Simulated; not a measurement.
Run report: C$_{4}$H$_{8}$Cl$_{2}$, geometry relaxation

- system: C$_{4}$H$_{8}$Cl$_{2}$
- method: CCSD/6-31G, RHF

The geometry comes from this level: PBE0-D4/def2-TZVP.

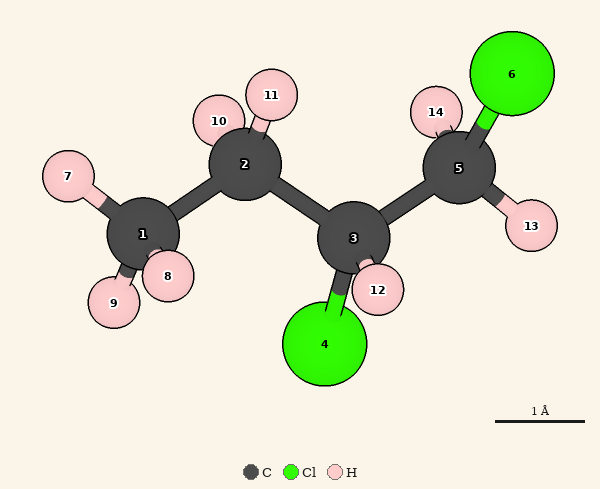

The input geometry (ball-and-stick view, seen at a tilt; atoms are numbered from 1 in the order of the input).

**Input file**
```yaml
crystal:
  periodic: [false, false, false]
  atoms:
    - {symbol: C, position_ang: [-1.929300, 0.107450, 0.342320]}
    - {symbol: C, position_ang: [-0.522780, 0.571810, 0.016290]}
    - {symbol: C, position_ang: [0.485400, -0.551970, -0.082940]}
    - {symbol: Cl, position_ang: [0.100560, -1.621490, -1.478900]}
    - {symbol: C, position_ang: [1.911460, -0.090770, -0.295280]}
    - {symbol: Cl, position_ang: [2.519050, 0.775150, 1.141160]}
    - {symbol: H, position_ang: [-2.605720, 0.959520, 0.429820]}
    - {symbol: H, position_ang: [-1.953380, -0.434840, 1.291410]}
    - {symbol: H, position_ang: [-2.318500, -0.554400, -0.433290]}
    - {symbol: H, position_ang: [-0.510490, 1.133660, -0.923430]}
    - {symbol: H, position_ang: [-0.163860, 1.250510, 0.796450]}
    - {symbol: D, position_ang: [0.435480, -1.196100, 0.797050]}
    - {symbol: H, position_ang: [2.572600, -0.938890, -0.457600]}
    - {symbol: H, position_ang: [1.979500, 0.590360, -1.143080]}
basis:
  gaussian: {orbitals: 6-31G, fitting: {mean_field: def2-universal-jfit.json}}
magnetization: {spin_polarized: false}
correlation: {method: ccsd, electrons: outside_noble_gas}
accuracy: low
relax: {max_steps: 20}
```

Machine: 4 threads of Arm Neoverse V1, 24 GiB of memory available, shared host.

Launched with:
```bash
dft run job.yaml --threads 4 --pin off --max-ram 12180MiB --events-out events.jsonl --progress --plain --runs-dir runs
```

**The program's output**
```
Error: YAML parse error: error: line 15 column 16: `D` is not an element symbol (H … Og, case-exact)
  --> <input>:15:16
   |
13 |     - {symbol: H, position_ang: [-0.510490, 1.133660, -0.923430]}
14 |     - {symbol: H, position_ang: [-0.163860, 1.250510, 0.796450]}
15 |     - {symbol: D, position_ang: [0.435480, -1.196100, 0.797050]}
   |                ^ `D` is not an element symbol (H … Og, case-exact)
16 |     - {symbol: H, position_ang: [2.572600, -0.938890, -0.457600]}
17 |     - {symbol: H, position_ang: [1.979500, 0.590360, -1.143080]}
   |
```

**What the run reported**

| quantity | value |
| --- | --- |
| outcome | refused by the program |

**What went wrong**

Some settings of this run were drawn to be unusual or wrong (species set to C C C Cl C Cl H H H H H D H H (from C C C Cl C Cl H H H H H H H H)). The program refused the input: “YAML parse error: error: line 15 column 16: `D` is not an element symbol (H … Og, case-exact) --> <input>:15:16 | 13 | - {symbol: H, position_ang: [-0.510490, 1.133660, -0.923430]} 14 | - {symbol: H, position_ang: [-0.163860, 1.250510, 0.796450]} 15 | - {symbol: D, position_ang: [0.435480, -1.196100, 0.797050]} | ^ …” The input asks for low accuracy.

Run time: the run behind this (14 atoms in its input) lasted 0.02 s of wall time on 4 threads of Arm Neoverse V1. The machine was shared, and the program was a development build.
